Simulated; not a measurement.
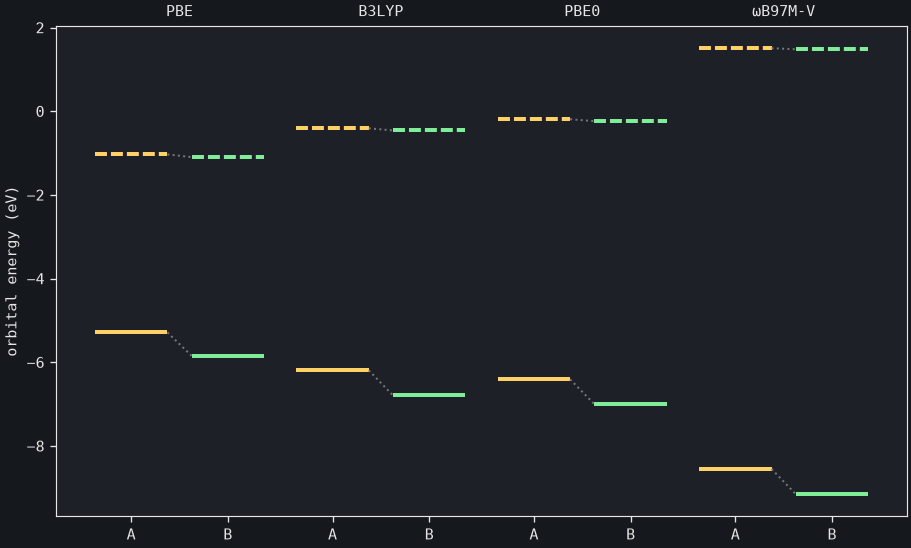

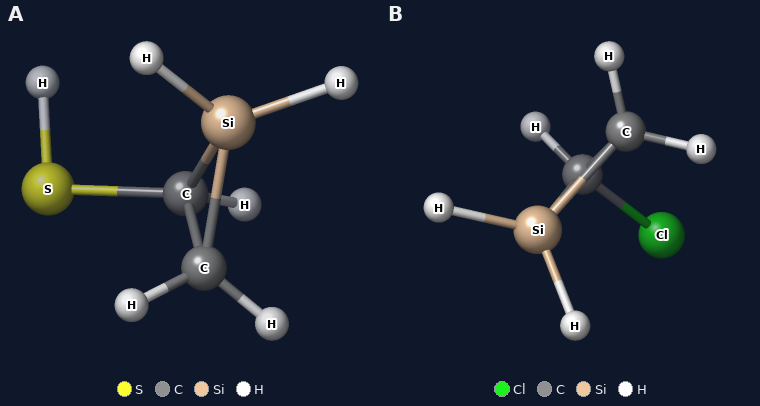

One change: A, C₂H₆SSi (SMILES S[C@@H]1C[SiH2]1), becomes B, C₂H₅ClSi (SMILES Cl[C@@H]1C[SiH2]1). SH on C is replaced by Cl. HOMO (solid) and LUMO (dashed) computed in def2-TZVPP at PBE0-D4/def2-TZVP geometries, both minima by their frequencies, gas phase. Empty levels above zero depend strongly on the basis.

Q: What does the change do to HOMO and LUMO?

A: PBE: the HOMO falls by 0.56 eV, the LUMO falls by 0.07 eV, and the separation goes from 4.25 to 4.75 eV. B3LYP: the HOMO falls by 0.60 eV, the LUMO falls by 0.05 eV, and the separation goes from 5.78 to 6.33 eV. PBE0: the HOMO falls by 0.59 eV, the LUMO falls by 0.05 eV, and the separation goes from 6.22 to 6.77 eV. ωB97M-V: the HOMO falls by 0.60 eV, the LUMO falls by 0.03 eV, and the separation goes from 10.06 to 10.63 eV.

Q: Do the functionals agree on the effect?

A: They agree on the direction for both levels; the HOMO shift lies between −0.60 and −0.56 eV and the LUMO shift between −0.07 and −0.03 eV, while the separations themselves differ by up to 5.9 eV between functionals.
